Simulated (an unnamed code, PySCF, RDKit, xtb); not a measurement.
# Which structure has the formula [C2H8FSi2]+?, part 2 of 3

Only the formula [C2H8FSi2]+ is given (charge +1). Aim: find the structure of lowest free energy at 298.15 K, then its properties.

xtb, the unnamed code and PySCF; isolated molecules. The steps go on from the part before.

**6. The relaxed candidates**

```
label     spin  r2SCAN-D4/def2-SVP (kcal/mol)  B3LYP-D3(BJ)/def2-SVP, relaxed (kcal/mol)  time                                note
c566a  singlet                            7.9                                        0.0  38 s               same minimum as c495b
c495b  singlet                            3.6                                        0.0  40 s  rearranged to C[Si@H]1C[SiH2][F+]1
c212a  singlet                            7.9                                        0.0  46 s               same minimum as c495b
c495a  singlet                            4.2                                        0.0  41 s               same minimum as c495b
c363a  singlet                            0.0                                        8.4  22 s                                    
c185b  singlet                            7.4                                       15.8  53 s
```

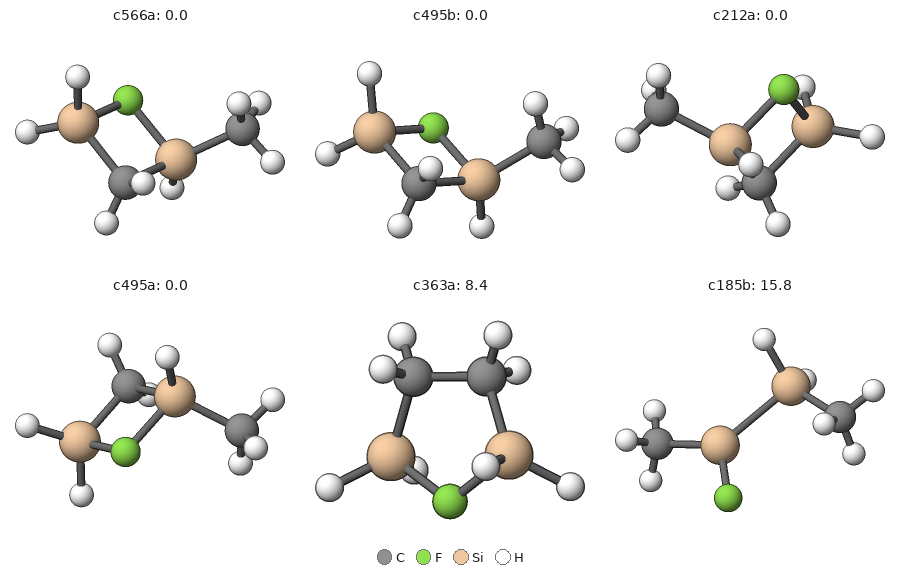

The relaxed structures, with energies at B3LYP-D3(BJ)/def2-SVP in kcal/mol.

**7. Are they minima? Harmonic frequencies**

The lowest few in one piece go on as finalists. Harmonic vibrations at B3LYP-D3(BJ)/def2-SVP test each finalist and give the zero-point energy and the thermal terms. The first, c495b:

input.yaml reads:

```yaml
crystal:
  periodic: [false, false, false]
  atoms:
    - symbol: C
      position_ang: [0.097564, 1.398963, -1.101040]
    - symbol: C
      position_ang: [-2.000795, 1.024416, 1.324325]
    - symbol: F
      position_ang: [0.938822, 0.841360, 1.218158]
    - symbol: Si
      position_ang: [-0.618638, 0.373753, 0.305169]
    - symbol: Si
      position_ang: [1.653751, 1.812909, -0.144664]
    - symbol: H
      position_ang: [0.285526, 0.817398, -2.017529]
    - symbol: H
      position_ang: [-0.510494, 2.282119, -1.353630]
    - symbol: H
      position_ang: [-0.456783, -1.086590, 0.184032]
    - symbol: H
      position_ang: [-1.926133, 2.113290, 1.467545]
    - symbol: H
      position_ang: [-2.956194, 0.807563, 0.814516]
    - symbol: H
      position_ang: [-2.026743, 0.527499, 2.307685]
    - symbol: H
      position_ang: [2.896014, 1.091947, -0.471937]
    - symbol: H
      position_ang: [1.790501, 3.163025, 0.429475]
basis:
  gaussian:
    orbitals: def2-SVP
total_charge: 1
hamiltonian:
  xc: {name: B3LYP}
  dispersion: d3bj
scf:
  lower_state_search: "off"
phonons: {}
```

On the command line:

```sh
$ dft run input.yaml --threads 2 --pin off --max-ram 4350MiB --events-out events.jsonl --progress --plain --runs-dir runs
```

Output (excerpt; [...] marks lines left out):

```text
Warning: RAYON_NUM_THREADS=2 ignored (pool sized by the plan → 2); use --threads N
Functional definition: B3LYP
  name "B3LYP"
[...]
1242 factors; integrals over basis functions are off by at most 4.6e-4 eV
[...]
mean field -20663.79675514 eV, -759.3805243270 hartree, gradient 4.4e-6 eV, S^2 0.000000; 0 other end points of the search recorded, 0 dependent functions left out
[...]
Atom 12 at     1.790501     3.163025     0.429475 Å, force     0.000028    -0.000093     0.000036 eV/Å
Dipole moment:    -0.050438     0.121108    -0.296940 e Å
Vibrations: 87.48 130.75 180.53 233.03 378.21 402.72 491.06 562.58 613.60 628.59 652.28 682.97 722.28 760.90 791.00 823.25 886.04 901.48 948.44 982.95 1023.42 1286.15 1374.93 1408.35 1411.75 2315.71 2326.96 2351.89 3031.54 3077.80 3120.72 3143.41 3145.30 cm⁻¹, zero-point energy 2.534117 eV
Checks for a lower state left out: stability, starts, cluster_reference, orbital_swaps, neighbouring_geometries, increment
```

Run time: 3 min. Hardware: 2 threads of Arm Neoverse V1, shared host; peak memory 0.25 GiB.

**8. Thermal terms of the finalists**

At 298.15 K and 1 atm, ideal gas, rigid rotor and harmonic oscillator:

```
label                SMILES     spin  point group  lowest mode (cm⁻¹)  zero-point (kcal/mol)  G − E (kcal/mol)
c495b  C[Si@H]1C[SiH2][F+]1  singlet           C1                  87                   58.4              38.3
c363a  C1C[SiH2][F+][SiH2]1  singlet           C2                 110                   58.7              39.6
c185b      C[SiH2][Si+](C)F  singlet           C1                  21                   58.2              35.0
```

Chiral structures get −RT ln 2 for their mirror image.

**9. The final energy**

Single points at CCSD(T)/def2-SVP + MP2/def2-TZVPP - MP2/def2-SVP on the refined geometries decide the order.

c495b, CCSD(T)/def2-SVP:

input.yaml reads:

```yaml
crystal:
  periodic: [false, false, false]
  atoms:
    - {symbol: C, position_ang: [0.097564, 1.398963, -1.101040]}
    - {symbol: C, position_ang: [-2.000795, 1.024416, 1.324325]}
    - {symbol: F, position_ang: [0.938822, 0.841360, 1.218158]}
    - {symbol: Si, position_ang: [-0.618638, 0.373753, 0.305169]}
    - {symbol: Si, position_ang: [1.653751, 1.812909, -0.144664]}
    - {symbol: H, position_ang: [0.285526, 0.817398, -2.017529]}
    - {symbol: H, position_ang: [-0.510494, 2.282119, -1.353630]}
    - {symbol: H, position_ang: [-0.456783, -1.086590, 0.184032]}
    - {symbol: H, position_ang: [-1.926133, 2.113290, 1.467545]}
    - {symbol: H, position_ang: [-2.956194, 0.807563, 0.814516]}
    - {symbol: H, position_ang: [-2.026743, 0.527499, 2.307685]}
    - {symbol: H, position_ang: [2.896014, 1.091947, -0.471937]}
    - {symbol: H, position_ang: [1.790501, 3.163025, 0.429475]}
basis:
  gaussian:
    orbitals: def2-SVP
total_charge: 1
correlation:
  method: ccsd_t
  frozen_orbitals: {H: 0, Si: 5, C: 1, F: 1}
```

On the command line:

```sh
$ dft run input.yaml --threads 2 --pin off --max-ram 4350MiB --events-out events.jsonl --progress --plain --runs-dir runs
```

Output (excerpt; [...] marks lines left out):

```text
Warning: RAYON_NUM_THREADS=2 ignored (pool sized by the plan → 2); use --threads N
Functional definition: HF
  name "HF"
[...]
1167 factors; integrals over basis functions are off by at most 1.2e-3 eV
[...]
mean field -20604.67869957 eV, -757.2079758562 hartree, gradient 2.4e-6 eV, S^2 0.000000; 0 other end points of the search recorded, 0 dependent functions left out
13 core orbitals not correlated: weight in the atoms' cores, before any rotation towards them, 1.000 or more for the frozen orbitals, at most 0.000 for the correlated occupied ones
reference -20604.67869957 eV, -757.2079758562 hartree; 15, 15 occupied and 90, 90 virtual orbitals, 1167 factors
second order -17.74146078 eV of doubles, -0.00000000 eV of singles
cycle   1  -18.73449321 eV  change   -9.9e-1 eV  update   9.7e-2
[...]
cycle   8  -19.34228368 eV  change    1.6e-5 eV  update   2.8e-5
perturbative correction -0.49605257 eV, -0.0182295958 hartree
Total energy: -20624.51703582 eV, -757.9370212666 hartree
```

Wall time 13 s (2 threads of Arm Neoverse V1, shared host); peak memory 0.6 GiB.

**10. c495b at MP2/def2-TZVPP**

input.yaml, as its differences from that of step 9:

```diff
@@ -18,6 +18,6 @@
   gaussian:
-    orbitals: def2-SVP
+    orbitals: def2-TZVPP
 total_charge: 1
 correlation:
-  method: ccsd_t
+  method: mp2
   frozen_orbitals: {H: 0, Si: 5, C: 1, F: 1}
```

On the command line:

```sh
$ dft run input.yaml --threads 2 --pin off --max-ram 4350MiB --events-out events.jsonl --progress --plain --runs-dir runs
```

Output (excerpt; [...] marks lines left out):

```text
Warning: RAYON_NUM_THREADS=2 ignored (pool sized by the plan → 2); use --threads N
[... 2 set-up lines as earlier in the session ...]
[...]
1666 factors; integrals over basis functions are off by at most 1.1e-3 eV
[...]
mean field -20616.19436603 eV, -757.6311687931 hartree, gradient 2.4e-6 eV, S^2 0.000000; 0 other end points of the search recorded, 0 dependent functions left out
13 core orbitals not correlated: weight in the atoms' cores, before any rotation towards them, 1.000 or more for the frozen orbitals, at most 0.000 for the correlated occupied ones
reference -20616.19436603 eV, -757.6311687931 hartree; 15, 15 occupied and 261, 261 virtual orbitals, 1666 factors
second order -22.43659922 eV of doubles, -0.00000000 eV of singles
Total energy: -20638.63096525 eV, -758.4556986064 hartree
```

It took 8.7 s on 2 threads of Arm Neoverse V1, shared host; peak memory 0.79 GiB.

**11. c363a at CCSD(T)/def2-SVP**

input.yaml reads:

```yaml
crystal:
  periodic: [false, false, false]
  atoms:
    - {symbol: C, position_ang: [-0.373838, 1.945636, 0.546749]}
    - {symbol: C, position_ang: [-1.803099, 1.394724, 0.828738]}
    - {symbol: F, position_ang: [-0.308977, -0.695076, 0.017150]}
    - {symbol: Si, position_ang: [0.873458, 0.549363, 0.626044]}
    - {symbol: Si, position_ang: [-2.061024, -0.211563, -0.101320]}
    - {symbol: H, position_ang: [-0.319124, 2.401693, -0.456412]}
    - {symbol: H, position_ang: [-0.118068, 2.742937, 1.264108]}
    - {symbol: H, position_ang: [1.198056, -0.002077, 1.955446]}
    - {symbol: H, position_ang: [1.944139, 0.484661, -0.384748]}
    - {symbol: H, position_ang: [-2.566823, 2.138829, 0.548124]}
    - {symbol: H, position_ang: [-1.943058, 1.197386, 1.905204]}
    - {symbol: H, position_ang: [-2.740962, -1.331190, 0.574231]}
    - {symbol: H, position_ang: [-2.230105, -0.134083, -1.564931]}
basis:
  gaussian:
    orbitals: def2-SVP
total_charge: 1
correlation:
  method: ccsd_t
  frozen_orbitals: {H: 0, Si: 5, C: 1, F: 1}
```

On the command line:

```sh
$ dft run input.yaml --threads 2 --pin off --max-ram 4350MiB --events-out events.jsonl --progress --plain --runs-dir runs
```

Output (excerpt; [...] marks lines left out):

```text
Warning: RAYON_NUM_THREADS=2 ignored (pool sized by the plan → 2); use --threads N
[... 2 set-up lines as earlier in the session ...]
[...]
1166 factors; integrals over basis functions are off by at most 1.2e-3 eV
[...]
mean field -20604.36321912 eV, -757.1963821635 hartree, gradient 2.2e-6 eV, S^2 0.000000; 0 other end points of the search recorded, 0 dependent functions left out
13 core orbitals not correlated: weight in the atoms' cores, before any rotation towards them, 1.000 or more for the frozen orbitals, at most 0.000 for the correlated occupied ones
reference -20604.36321912 eV, -757.1963821635 hartree; 15, 15 occupied and 90, 90 virtual orbitals, 1166 factors
second order -17.70049574 eV of doubles, -0.00000000 eV of singles
cycle   1  -18.71754158 eV  change    -1.0e0 eV  update   9.7e-2
[...]
cycle   9  -19.34611221 eV  change   -8.2e-6 eV  update   1.3e-5
perturbative correction -0.49339470 eV, -0.0181319207 hartree
Total energy: -20624.20272602 eV, -757.9254705947 hartree
```

It took 14 s on 2 threads of Arm Neoverse V1, shared host; peak memory 0.6 GiB.

**12. Free energies and the winner**

Energies in kcal/mol from c495b; G adds the thermal terms to the CCSD(T)/def2-SVP + MP2/def2-TZVPP - MP2/def2-SVP energy.

```
label                SMILES     spin  B3LYP-D3(BJ)/def2-SVP  HF/def2-SVP  MP2/def2-SVP  CCSD(T)/def2-SVP + MP2/def2-TZVPP - MP2/def2-SVP     G  share at equilibrium     T1
c495b  C[Si@H]1C[SiH2][F+]1  singlet                    0.0          0.0           0.0                                               0.0   0.0               100.0 %  0.011
c185b      C[SiH2][Si+](C)F  singlet                   15.8         19.6          20.7                                              14.8  11.5               < 0.1 %  0.013
c363a  C1C[SiH2][F+][SiH2]1  singlet                    8.4          7.3           8.2                                              10.5  11.8               < 0.1 %  0.010
```

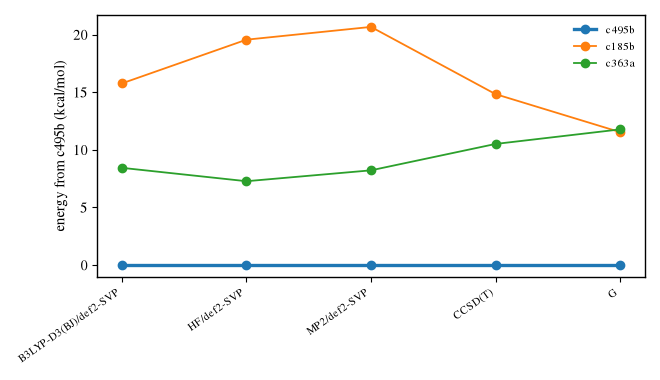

The finalists at each level, measured from c495b.

Lowest found: c495b, `C[Si@H]1C[SiH2][F+]1`, a singlet of point group C1. Bond lengths: C1–Si4 1.882 Å, C2–Si4 1.836 Å, F3–Si4 1.865 Å, C1–Si5 1.873 Å, F3–Si5 1.820 Å, C1–H6 1.102 Å, C1–H7 1.102 Å, Si4–H8 1.474 Å, C2–H9 1.101 Å, C2–H10 1.104 Å, C2–H11 1.102 Å, Si5–H12 1.473 Å, Si5–H13 1.473 Å. Some angles: C1–Si4–C2 120.5°, C1–Si4–F3 84.9°, C2–Si4–F3 105.5°, Si4–C1–Si5 93.2°, Si4–F3–Si5 95.5°, C1–Si5–F3 86.4°, C1–Si4–H8 115.9°, C2–Si4–H8 118.6°, F3–Si4–H8 101.4°, Si4–C1–H6 113.5°.

```xyz
13

C     0.0976    1.3990   -1.1010
C    -2.0008    1.0244    1.3243
F     0.9388    0.8414    1.2182
Si   -0.6186    0.3738    0.3052
Si    1.6538    1.8129   -0.1447
H     0.2855    0.8174   -2.0175
H    -0.5105    2.2821   -1.3536
H    -0.4568   -1.0866    0.1840
H    -1.9261    2.1133    1.4675
H    -2.9562    0.8076    0.8145
H    -2.0267    0.5275    2.3077
H     2.8960    1.0919   -0.4719
H     1.7905    3.1630    0.4295
```

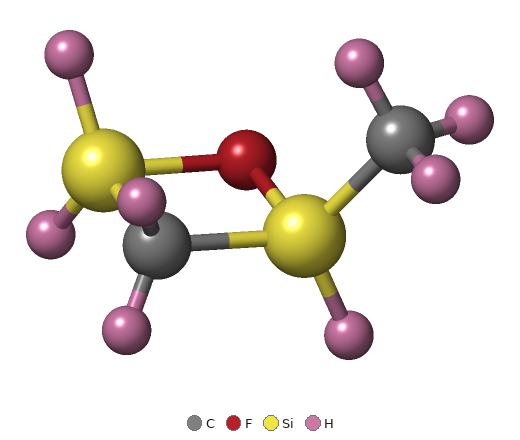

The lowest structure found, seen from a chosen angle (carbon grey, fluorine red, silicon yellow, hydrogen pink).

**13. Density, orbitals and dipole (PBE0/def2-SVPD)**

input.yaml reads:

```yaml
crystal:
  periodic: [false, false, false]
  atoms:
    - symbol: C
      position_ang: [0.097564, 1.398963, -1.101040]
    - symbol: C
      position_ang: [-2.000795, 1.024416, 1.324325]
    - symbol: F
      position_ang: [0.938822, 0.841360, 1.218158]
    - symbol: Si
      position_ang: [-0.618638, 0.373753, 0.305169]
    - symbol: Si
      position_ang: [1.653751, 1.812909, -0.144664]
    - symbol: H
      position_ang: [0.285526, 0.817398, -2.017529]
    - symbol: H
      position_ang: [-0.510494, 2.282119, -1.353630]
    - symbol: H
      position_ang: [-0.456783, -1.086590, 0.184032]
    - symbol: H
      position_ang: [-1.926133, 2.113290, 1.467545]
    - symbol: H
      position_ang: [-2.956194, 0.807563, 0.814516]
    - symbol: H
      position_ang: [-2.026743, 0.527499, 2.307685]
    - symbol: H
      position_ang: [2.896014, 1.091947, -0.471937]
    - symbol: H
      position_ang: [1.790501, 3.163025, 0.429475]
basis:
  gaussian: {orbitals: def2-SVPD}
total_charge: 1
magnetization: {spin_polarized: false, initial_magnetization: 0}
hamiltonian: {xc: pbe0}
output: {forces: true, orbitals: {seedname: orbitals}}
```

On the command line:

```sh
$ dft run input.yaml --threads 2 --pin off --max-ram 4350MiB --events-out events.jsonl --progress --plain --runs-dir runs
```

Output (excerpt; [...] marks lines left out):

```text
Warning: RAYON_NUM_THREADS=2 ignored (pool sized by the plan → 2); use --threads N
Functional definition: PBE0
  name "PBE0"
[...]
1525 factors; their error is unknown
[...]
mean field -20651.12518926 eV, -758.9148528698 hartree, gradient 7.2e-5 eV, S^2 0.000000; 0 other end points of the search recorded, 0 dependent functions left out
[...]
reference -20651.12522690 eV, -758.9148542530 hartree; 28, 28 occupied and 147, 147 virtual orbitals, 1525 factors
[...]
Atom 8 at    -1.926133     2.113290     1.467545 Å, force    -0.017132    -0.044177     0.001265 eV/Å
Atom 9 at    -2.956194     0.807563     0.814516 Å, force     0.041146     0.009945     0.028945 eV/Å
Atom 10 at    -2.026743     0.527499     2.307685 Å, force    -0.007733     0.020629    -0.042065 eV/Å
Atom 11 at     2.896014     1.091947    -0.471937 Å, force     0.050990    -0.040661     0.001782 eV/Å
Atom 12 at     1.790501     3.163025     0.429475 Å, force     0.003581     0.050687     0.041933 eV/Å
Dipole moment:    -0.058975     0.121044    -0.287882 e Å
```

Run time: 6.9 s. Hardware: 2 threads of Arm Neoverse V1, shared host; peak memory 0.47 GiB.

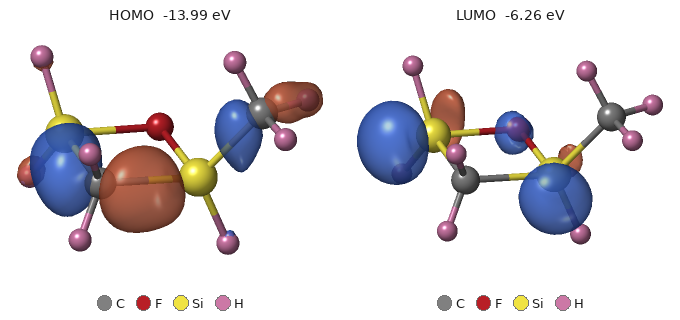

Frontier orbitals of this run, surfaces at ±0.2 Å^-3/2.

(Part 2 of 3 ends here.)
